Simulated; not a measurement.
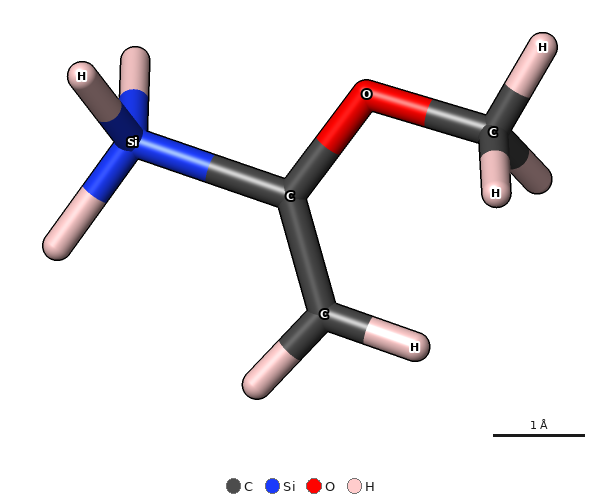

**Figure 1.** The starting structure (stick view, seen at a tilt). Bond lengths as drawn: C–C 1.36 Å, C–H 1.10 to 1.12 Å, C–O 1.44 to 1.50 Å, C–Si 1.89 Å and H–Si 1.45 to 1.46 Å.

# Run report: C$_{3}$H$_{8}$OSi, molecular dynamics (part 1 of 6)

The run: molecular dynamics of C$_{3}$H$_{8}$OSi, SMILES C=C([SiH3])OC. Method and program: RKS BLYP-D4/STO-3G.

It belongs to a series of runs on one base structure; here: dynamics from the start.

Output:
```
Engine: dft, x86_64-unknown-linux-gnu
Functional definition: BLYP
  parameter beta = 0.0042
  parameter a = 0.04918
  parameter b = 0.132
  parameter c = 0.2533
  parameter d = 0.349
  exchange = b88_x(beta = beta)
  correlation = lyp_c(a = a, b = b, c = c, d = d)
these checks for a lower state are left out or cut short: stability, starts, cluster_reference, orbital_swaps, neighbouring_geometries, increment
536 factors; integrals over basis functions are off by at most 1.3e-5 eV
mean field evaluation 1: about -13001.8516 eV, gradient 2.1e1 eV
mean field evaluation 2: about -12999.5260 eV, gradient 3.4e1 eV
mean field evaluation 4: about -13003.2682 eV, gradient 2.4e0 eV
mean field evaluation 8: about -13003.1243 eV, gradient 4.1e-2 eV
mean field evaluation 16: about -13003.1243 eV, gradient 4.4e-6 eV
mean field -13003.12429007 eV, -477.8560038258 hartree, gradient 4.4e-6 eV, S^2 0.000000; 0 other end points of the search recorded, 0 dependent functions left out
the calculation of the forces begins
reference -13003.12457614 eV, -477.8560143388 hartree; 24, 24 occupied and 13, 13 virtual orbitals, 536 factors
md step     0: t =     0.00 fs  T =   923.1 K  F+E_penalty+E_count = -13003.69776050 eV  E_kin = 1.551120 eV  (14 SCF iters)
these checks for a lower state are left out or cut short: stability, starts, cluster_reference, orbital_swaps, neighbouring_geometries, increment
536 factors; integrals over basis functions are off by at most 1.3e-5 eV
mean field -13003.12156056 eV, -477.8559035182 hartree, gradient 1.5e-6 eV, S^2 0.000000; 0 other end points of the search recorded, 0 dependent functions left out
the calculation of the forces begins
reference -13003.12184678 eV, -477.8559140367 hartree; 24, 24 occupied and 13, 13 virtual orbitals, 536 factors
md step     1: t =     0.25 fs  T =   905.5 K  F+E_penalty+E_count = -13003.69482770 eV  E_kin = 1.521536 eV  (14 SCF iters)
[... from here on the SCF iterations and repeated set-up lines of each step are left out, up to the last step ...]
md step     2: t =     0.50 fs  T =   903.9 K  F+E_penalty+E_count = -13003.68627210 eV  E_kin = 1.518962 eV  (14 SCF iters)
md step     3: t =     0.75 fs  T =   892.3 K  F+E_penalty+E_count = -13003.67236158 eV  E_kin = 1.499354 eV  (14 SCF iters)
md step     4: t =     1.00 fs  T =   881.4 K  F+E_penalty+E_count = -13003.65321378 eV  E_kin = 1.481110 eV  (14 SCF iters)
md step     5: t =     1.25 fs  T =   888.0 K  F+E_penalty+E_count = -13003.62859966 eV  E_kin = 1.492126 eV  (14 SCF iters)
md step     6: t =     1.50 fs  T =   849.3 K  F+E_penalty+E_count = -13003.59884371 eV  E_kin = 1.427155 eV  (14 SCF iters)
md step     7: t =     1.75 fs  T =   834.1 K  F+E_penalty+E_count = -13003.56463134 eV  E_kin = 1.401546 eV  (14 SCF iters)
md step     8: t =     2.00 fs  T =   823.4 K  F+E_penalty+E_count = -13003.52627785 eV  E_kin = 1.383686 eV  (14 SCF iters)
md step     9: t =     2.25 fs  T =   815.2 K  F+E_penalty+E_count = -13003.48367776 eV  E_kin = 1.369842 eV  (14 SCF iters)
md step    10: t =     2.50 fs  T =   795.1 K  F+E_penalty+E_count = -13003.43743003 eV  E_kin = 1.336054 eV  (14 SCF iters)
md step    11: t =     2.75 fs  T =   753.2 K  F+E_penalty+E_count = -13003.38916635 eV  E_kin = 1.265626 eV  (14 SCF iters)
md step    12: t =     3.00 fs  T =   703.7 K  F+E_penalty+E_count = -13003.33968317 eV  E_kin = 1.182429 eV  (14 SCF iters)
md step    13: t =     3.25 fs  T =   686.7 K  F+E_penalty+E_count = -13003.28893402 eV  E_kin = 1.153858 eV  (14 SCF iters)
md step    14: t =     3.50 fs  T =   651.4 K  F+E_penalty+E_count = -13003.23798465 eV  E_kin = 1.094609 eV  (14 SCF iters)
md step    15: t =     3.75 fs  T =   619.5 K  F+E_penalty+E_count = -13003.18871089 eV  E_kin = 1.040983 eV  (14 SCF iters)
md step    16: t =     4.00 fs  T =   588.9 K  F+E_penalty+E_count = -13003.14125858 eV  E_kin = 0.989532 eV  (14 SCF iters)
md step    17: t =     4.25 fs  T =   558.8 K  F+E_penalty+E_count = -13003.09564107 eV  E_kin = 0.939009 eV  (13 SCF iters)
md step    18: t =     4.50 fs  T =   518.1 K  F+E_penalty+E_count = -13003.05199200 eV  E_kin = 0.870576 eV  (13 SCF iters)
md step    19: t =     4.75 fs  T =   488.5 K  F+E_penalty+E_count = -13003.00904450 eV  E_kin = 0.820941 eV  (13 SCF iters)
md step    20: t =     5.00 fs  T =   465.1 K  F+E_penalty+E_count = -13002.96657951 eV  E_kin = 0.781544 eV  (13 SCF iters)
md step    21: t =     5.25 fs  T =   441.8 K  F+E_penalty+E_count = -13002.92650340 eV  E_kin = 0.742383 eV  (13 SCF iters)
md step    22: t =     5.50 fs  T =   407.4 K  F+E_penalty+E_count = -13002.89026069 eV  E_kin = 0.684627 eV  (13 SCF iters)
md step    23: t =     5.75 fs  T =   387.6 K  F+E_penalty+E_count = -13002.85737906 eV  E_kin = 0.651298 eV  (13 SCF iters)
md step    24: t =     6.00 fs  T =   362.6 K  F+E_penalty+E_count = -13002.82732618 eV  E_kin = 0.609272 eV  (13 SCF iters)
md step    25: t =     6.25 fs  T =   340.8 K  F+E_penalty+E_count = -13002.80006020 eV  E_kin = 0.572645 eV  (13 SCF iters)
md step    26: t =     6.50 fs  T =   308.5 K  F+E_penalty+E_count = -13002.77552103 eV  E_kin = 0.518477 eV  (13 SCF iters)
md step    27: t =     6.75 fs  T =   302.7 K  F+E_penalty+E_count = -13002.75406513 eV  E_kin = 0.508715 eV  (13 SCF iters)
md step    28: t =     7.00 fs  T =   277.6 K  F+E_penalty+E_count = -13002.73576771 eV  E_kin = 0.466534 eV  (13 SCF iters)
md step    29: t =     7.25 fs  T =   281.9 K  F+E_penalty+E_count = -13002.72119193 eV  E_kin = 0.473705 eV  (13 SCF iters)
md step    30: t =     7.50 fs  T =   280.9 K  F+E_penalty+E_count = -13002.70989397 eV  E_kin = 0.472058 eV  (13 SCF iters)
md step    31: t =     7.75 fs  T =   271.8 K  F+E_penalty+E_count = -13002.70185638 eV  E_kin = 0.456776 eV  (14 SCF iters)
md step    32: t =     8.00 fs  T =   260.5 K  F+E_penalty+E_count = -13002.69766226 eV  E_kin = 0.437745 eV  (14 SCF iters)
md step    33: t =     8.25 fs  T =   259.6 K  F+E_penalty+E_count = -13002.69541092 eV  E_kin = 0.436166 eV  (14 SCF iters)
md step    34: t =     8.50 fs  T =   260.4 K  F+E_penalty+E_count = -13002.69464972 eV  E_kin = 0.437542 eV  (14 SCF iters)
md step    35: t =     8.75 fs  T =   259.7 K  F+E_penalty+E_count = -13002.69541291 eV  E_kin = 0.436378 eV  (14 SCF iters)
md step    36: t =     9.00 fs  T =   259.0 K  F+E_penalty+E_count = -13002.69755401 eV  E_kin = 0.435161 eV  (14 SCF iters)
md step    37: t =     9.25 fs  T =   266.3 K  F+E_penalty+E_count = -13002.70193020 eV  E_kin = 0.447469 eV  (14 SCF iters)
md step    38: t =     9.50 fs  T =   266.3 K  F+E_penalty+E_count = -13002.70765558 eV  E_kin = 0.447414 eV  (14 SCF iters)
md step    39: t =     9.75 fs  T =   275.7 K  F+E_penalty+E_count = -13002.71336530 eV  E_kin = 0.463236 eV  (13 SCF iters)
md step    40: t =    10.00 fs  T =   276.0 K  F+E_penalty+E_count = -13002.71935336 eV  E_kin = 0.463774 eV  (13 SCF iters)
md step    41: t =    10.25 fs  T =   285.4 K  F+E_penalty+E_count = -13002.72659342 eV  E_kin = 0.479516 eV  (13 SCF iters)
md step    42: t =    10.50 fs  T =   296.1 K  F+E_penalty+E_count = -13002.73487024 eV  E_kin = 0.497496 eV  (13 SCF iters)
md step    43: t =    10.75 fs  T =   298.0 K  F+E_penalty+E_count = -13002.74406173 eV  E_kin = 0.500683 eV  (13 SCF iters)
md step    44: t =    11.00 fs  T =   301.5 K  F+E_penalty+E_count = -13002.75392662 eV  E_kin = 0.506634 eV  (14 SCF iters)
md step    45: t =    11.25 fs  T =   308.6 K  F+E_penalty+E_count = -13002.76464719 eV  E_kin = 0.518601 eV  (14 SCF iters)
md step    46: t =    11.50 fs  T =   320.8 K  F+E_penalty+E_count = -13002.77648014 eV  E_kin = 0.539121 eV  (14 SCF iters)
md step    47: t =    11.75 fs  T =   334.4 K  F+E_penalty+E_count = -13002.78884944 eV  E_kin = 0.562001 eV  (13 SCF iters)
md step    48: t =    12.00 fs  T =   335.9 K  F+E_penalty+E_count = -13002.80163204 eV  E_kin = 0.564400 eV  (14 SCF iters)
md step    49: t =    12.25 fs  T =   354.9 K  F+E_penalty+E_count = -13002.81546368 eV  E_kin = 0.596306 eV  (14 SCF iters)
md step    50: t =    12.50 fs  T =   365.7 K  F+E_penalty+E_count = -13002.83050006 eV  E_kin = 0.614441 eV  (14 SCF iters)
md step    51: t =    12.75 fs  T =   370.3 K  F+E_penalty+E_count = -13002.84654123 eV  E_kin = 0.622215 eV  (14 SCF iters)
md step    52: t =    13.00 fs  T =   390.9 K  F+E_penalty+E_count = -13002.86303535 eV  E_kin = 0.656893 eV  (14 SCF iters)
md step    53: t =    13.25 fs  T =   404.4 K  F+E_penalty+E_count = -13002.88055303 eV  E_kin = 0.679567 eV  (15 SCF iters)
md step    54: t =    13.50 fs  T =   429.3 K  F+E_penalty+E_count = -13002.89945135 eV  E_kin = 0.721374 eV  (15 SCF iters)
md step    55: t =    13.75 fs  T =   430.8 K  F+E_penalty+E_count = -13002.91851501 eV  E_kin = 0.723871 eV  (15 SCF iters)
md step    56: t =    14.00 fs  T =   431.8 K  F+E_penalty+E_count = -13002.93713565 eV  E_kin = 0.725604 eV  (15 SCF iters)
md step    57: t =    14.25 fs  T =   450.6 K  F+E_penalty+E_count = -13002.95577738 eV  E_kin = 0.757222 eV  (15 SCF iters)
md step    58: t =    14.50 fs  T =   453.5 K  F+E_penalty+E_count = -13002.97463582 eV  E_kin = 0.762117 eV  (15 SCF iters)
md step    59: t =    14.75 fs  T =   457.1 K  F+E_penalty+E_count = -13002.99333777 eV  E_kin = 0.768122 eV  (15 SCF iters)
md step    60: t =    15.00 fs  T =   473.0 K  F+E_penalty+E_count = -13003.01139379 eV  E_kin = 0.794781 eV  (15 SCF iters)
md step    61: t =    15.25 fs  T =   490.7 K  F+E_penalty+E_count = -13003.02852334 eV  E_kin = 0.824616 eV  (15 SCF iters)
md step    62: t =    15.50 fs  T =   515.2 K  F+E_penalty+E_count = -13003.04446710 eV  E_kin = 0.865692 eV  (15 SCF iters)
md step    63: t =    15.75 fs  T =   500.5 K  F+E_penalty+E_count = -13003.05871891 eV  E_kin = 0.841089 eV  (15 SCF iters)
md step    64: t =    16.00 fs  T =   506.3 K  F+E_penalty+E_count = -13003.07244922 eV  E_kin = 0.850708 eV  (15 SCF iters)
md step    65: t =    16.25 fs  T =   514.8 K  F+E_penalty+E_count = -13003.08601488 eV  E_kin = 0.865129 eV  (15 SCF iters)
md step    66: t =    16.50 fs  T =   521.7 K  F+E_penalty+E_count = -13003.09920248 eV  E_kin = 0.876706 eV  (14 SCF iters)
md step    67: t =    16.75 fs  T =   516.5 K  F+E_penalty+E_count = -13003.11196645 eV  E_kin = 0.867883 eV  (14 SCF iters)
md step    68: t =    17.00 fs  T =   522.9 K  F+E_penalty+E_count = -13003.12367589 eV  E_kin = 0.878681 eV  (14 SCF iters)
md step    69: t =    17.25 fs  T =   531.9 K  F+E_penalty+E_count = -13003.13449678 eV  E_kin = 0.893797 eV  (14 SCF iters)
md step    70: t =    17.50 fs  T =   541.4 K  F+E_penalty+E_count = -13003.14394786 eV  E_kin = 0.909743 eV  (14 SCF iters)
md step    71: t =    17.75 fs  T =   554.4 K  F+E_penalty+E_count = -13003.15172768 eV  E_kin = 0.931605 eV  (14 SCF iters)
md step    72: t =    18.00 fs  T =   565.1 K  F+E_penalty+E_count = -13003.15819227 eV  E_kin = 0.949518 eV  (14 SCF iters)
md step    73: t =    18.25 fs  T =   567.7 K  F+E_penalty+E_count = -13003.16343732 eV  E_kin = 0.953896 eV  (13 SCF iters)
md step    74: t =    18.50 fs  T =   564.2 K  F+E_penalty+E_count = -13003.16689157 eV  E_kin = 0.948090 eV  (14 SCF iters)
md step    75: t =    18.75 fs  T =   568.8 K  F+E_penalty+E_count = -13003.16867499 eV  E_kin = 0.955858 eV  (14 SCF iters)
md step    76: t =    19.00 fs  T =   562.4 K  F+E_penalty+E_count = -13003.16942040 eV  E_kin = 0.945036 eV  (14 SCF iters)
md step    77: t =    19.25 fs  T =   560.4 K  F+E_penalty+E_count = -13003.16897493 eV  E_kin = 0.941645 eV  (14 SCF iters)
md step    78: t =    19.50 fs  T =   564.2 K  F+E_penalty+E_count = -13003.16702653 eV  E_kin = 0.948064 eV  (14 SCF iters)
md step    79: t =    19.75 fs  T =   574.5 K  F+E_penalty+E_count = -13003.16356014 eV  E_kin = 0.965299 eV  (14 SCF iters)
md step    80: t =    20.00 fs  T =   579.9 K  F+E_penalty+E_count = -13003.15922979 eV  E_kin = 0.974397 eV  (14 SCF iters)
md step    81: t =    20.25 fs  T =   573.0 K  F+E_penalty+E_count = -13003.15444839 eV  E_kin = 0.962789 eV  (14 SCF iters)
md step    82: t =    20.50 fs  T =   566.5 K  F+E_penalty+E_count = -13003.14833825 eV  E_kin = 0.951980 eV  (14 SCF iters)
md step    83: t =    20.75 fs  T =   567.5 K  F+E_penalty+E_count = -13003.14084951 eV  E_kin = 0.953580 eV  (14 SCF iters)
md step    84: t =    21.00 fs  T =   587.3 K  F+E_penalty+E_count = -13003.13254722 eV  E_kin = 0.986965 eV  (14 SCF iters)
md step    85: t =    21.25 fs  T =   574.9 K  F+E_penalty+E_count = -13003.12338693 eV  E_kin = 0.966067 eV  (14 SCF iters)
md step    86: t =    21.50 fs  T =   555.3 K  F+E_penalty+E_count = -13003.11453145 eV  E_kin = 0.933087 eV  (14 SCF iters)
md step    87: t =    21.75 fs  T =   555.5 K  F+E_penalty+E_count = -13003.10648327 eV  E_kin = 0.933458 eV  (14 SCF iters)
md step    88: t =    22.00 fs  T =   533.8 K  F+E_penalty+E_count = -13003.09865730 eV  E_kin = 0.896982 eV  (14 SCF iters)
md step    89: t =    22.25 fs  T =   531.5 K  F+E_penalty+E_count = -13003.09114534 eV  E_kin = 0.893187 eV  (14 SCF iters)
md step    90: t =    22.50 fs  T =   514.7 K  F+E_penalty+E_count = -13003.08460093 eV  E_kin = 0.864880 eV  (14 SCF iters)
md step    91: t =    22.75 fs  T =   513.6 K  F+E_penalty+E_count = -13003.07869790 eV  E_kin = 0.863127 eV  (14 SCF iters)
md step    92: t =    23.00 fs  T =   510.0 K  F+E_penalty+E_count = -13003.07261906 eV  E_kin = 0.856986 eV  (14 SCF iters)
md step    93: t =    23.25 fs  T =   516.9 K  F+E_penalty+E_count = -13003.06664403 eV  E_kin = 0.868537 eV  (14 SCF iters)
md step    94: t =    23.50 fs  T =   522.7 K  F+E_penalty+E_count = -13003.06120595 eV  E_kin = 0.878305 eV  (14 SCF iters)
md step    95: t =    23.75 fs  T =   511.3 K  F+E_penalty+E_count = -13003.05645023 eV  E_kin = 0.859155 eV  (13 SCF iters)
md step    96: t =    24.00 fs  T =   519.0 K  F+E_penalty+E_count = -13003.05162271 eV  E_kin = 0.872151 eV  (14 SCF iters)
md step    97: t =    24.25 fs  T =   526.8 K  F+E_penalty+E_count = -13003.04670976 eV  E_kin = 0.885298 eV  (13 SCF iters)
md step    98: t =    24.50 fs  T =   540.0 K  F+E_penalty+E_count = -13003.04184787 eV  E_kin = 0.907472 eV  (13 SCF iters)
md step    99: t =    24.75 fs  T =   542.7 K  F+E_penalty+E_count = -13003.03636660 eV  E_kin = 0.911885 eV  (14 SCF iters)
md step   100: t =    25.00 fs  T =   534.1 K  F+E_penalty+E_count = -13003.03077822 eV  E_kin = 0.897448 eV  (14 SCF iters)
md step   101: t =    25.25 fs  T =   533.7 K  F+E_penalty+E_count = -13003.02573804 eV  E_kin = 0.896885 eV  (14 SCF iters)
md step   102: t =    25.50 fs  T =   517.9 K  F+E_penalty+E_count = -13003.02091079 eV  E_kin = 0.870278 eV  (14 SCF iters)
md step   103: t =    25.75 fs  T =   525.0 K  F+E_penalty+E_count = -13003.01607634 eV  E_kin = 0.882219 eV  (14 SCF iters)
md step   104: t =    26.00 fs  T =   515.8 K  F+E_penalty+E_count = -13003.01163823 eV  E_kin = 0.866667 eV  (14 SCF iters)
md step   105: t =    26.25 fs  T =   513.5 K  F+E_penalty+E_count = -13003.00780951 eV  E_kin = 0.862924 eV  (14 SCF iters)
md step   106: t =    26.50 fs  T =   511.4 K  F+E_penalty+E_count = -13003.00424537 eV  E_kin = 0.859395 eV  (14 SCF iters)
md step   107: t =    26.75 fs  T =   537.7 K  F+E_penalty+E_count = -13003.00067823 eV  E_kin = 0.903533 eV  (14 SCF iters)
md step   108: t =    27.00 fs  T =   545.3 K  F+E_penalty+E_count = -13002.99647132 eV  E_kin = 0.916241 eV  (14 SCF iters)
md step   109: t =    27.25 fs  T =   549.3 K  F+E_penalty+E_count = -13002.99214142 eV  E_kin = 0.923000 eV  (14 SCF iters)
md step   110: t =    27.50 fs  T =   556.9 K  F+E_penalty+E_count = -13002.98827403 eV  E_kin = 0.935757 eV  (14 SCF iters)
md step   111: t =    27.75 fs  T =   554.9 K  F+E_penalty+E_count = -13002.98579250 eV  E_kin = 0.932486 eV  (14 SCF iters)
md step   112: t =    28.00 fs  T =   560.2 K  F+E_penalty+E_count = -13002.98539451 eV  E_kin = 0.941273 eV  (14 SCF iters)
md step   113: t =    28.25 fs  T =   543.7 K  F+E_penalty+E_count = -13002.98609882 eV  E_kin = 0.913694 eV  (14 SCF iters)
md step   114: t =    28.50 fs  T =   553.7 K  F+E_penalty+E_count = -13002.98727832 eV  E_kin = 0.930419 eV  (14 SCF iters)
md step   115: t =    28.75 fs  T =   556.8 K  F+E_penalty+E_count = -13002.98909992 eV  E_kin = 0.935579 eV  (14 SCF iters)
md step   116: t =    29.00 fs  T =   562.5 K  F+E_penalty+E_count = -13002.99208385 eV  E_kin = 0.945269 eV  (14 SCF iters)
md step   117: t =    29.25 fs  T =   559.5 K  F+E_penalty+E_count = -13002.99526020 eV  E_kin = 0.940187 eV  (14 SCF iters)
md step   118: t =    29.50 fs  T =   557.9 K  F+E_penalty+E_count = -13002.99812615 eV  E_kin = 0.937564 eV  (14 SCF iters)
md step   119: t =    29.75 fs  T =   548.9 K  F+E_penalty+E_count = -13003.00086981 eV  E_kin = 0.922395 eV  (14 SCF iters)
md step   120: t =    30.00 fs  T =   558.9 K  F+E_penalty+E_count = -13003.00392475 eV  E_kin = 0.939197 eV  (14 SCF iters)
md step   121: t =    30.25 fs  T =   543.5 K  F+E_penalty+E_count = -13003.00817221 eV  E_kin = 0.913241 eV  (14 SCF iters)
md step   122: t =    30.50 fs  T =   554.4 K  F+E_penalty+E_count = -13003.01268968 eV  E_kin = 0.931590 eV  (14 SCF iters)
md step   123: t =    30.75 fs  T =   560.3 K  F+E_penalty+E_count = -13003.01669782 eV  E_kin = 0.941486 eV  (14 SCF iters)
md step   124: t =    31.00 fs  T =   565.1 K  F+E_penalty+E_count = -13003.02152076 eV  E_kin = 0.949612 eV  (14 SCF iters)
md step   125: t =    31.25 fs  T =   570.9 K  F+E_penalty+E_count = -13003.02707722 eV  E_kin = 0.959326 eV  (14 SCF iters)
md step   126: t =    31.50 fs  T =   578.5 K  F+E_penalty+E_count = -13003.03173866 eV  E_kin = 0.972122 eV  (14 SCF iters)
md step   127: t =    31.75 fs  T =   585.8 K  F+E_penalty+E_count = -13003.03433233 eV  E_kin = 0.984283 eV  (14 SCF iters)
md step   128: t =    32.00 fs  T =   582.2 K  F+E_penalty+E_count = -13003.03437844 eV  E_kin = 0.978251 eV  (14 SCF iters)
md step   129: t =    32.25 fs  T =   568.9 K  F+E_penalty+E_count = -13003.03296820 eV  E_kin = 0.955928 eV  (14 SCF iters)
md step   130: t =    32.50 fs  T =   576.2 K  F+E_penalty+E_count = -13003.03126890 eV  E_kin = 0.968208 eV  (14 SCF iters)
md step   131: t =    32.75 fs  T =   562.5 K  F+E_penalty+E_count = -13003.02935610 eV  E_kin = 0.945270 eV  (14 SCF iters)
md step   132: t =    33.00 fs  T =   558.2 K  F+E_penalty+E_count = -13003.02648016 eV  E_kin = 0.937944 eV  (14 SCF iters)
md step   133: t =    33.25 fs  T =   551.9 K  F+E_penalty+E_count = -13003.02199471 eV  E_kin = 0.927450 eV  (14 SCF iters)
md step   134: t =    33.50 fs  T =   548.8 K  F+E_penalty+E_count = -13003.01580955 eV  E_kin = 0.922211 eV  (14 SCF iters)
md step   135: t =    33.75 fs  T =   548.8 K  F+E_penalty+E_count = -13003.00830656 eV  E_kin = 0.922247 eV  (14 SCF iters)
```

The BLYP-D4/STO-3G dynamics run behind this (13 atoms in its input) took 28 min on one thread of AMD EPYC (Zen 3), with a peak memory of 0.095 GiB. The command was `dft run input.yaml --threads 1 --pin off --max-ram 2048MiB --backend cpu --events-out ev --progress --plain --runs-dir out`. The host was shared, and the program was a development build.
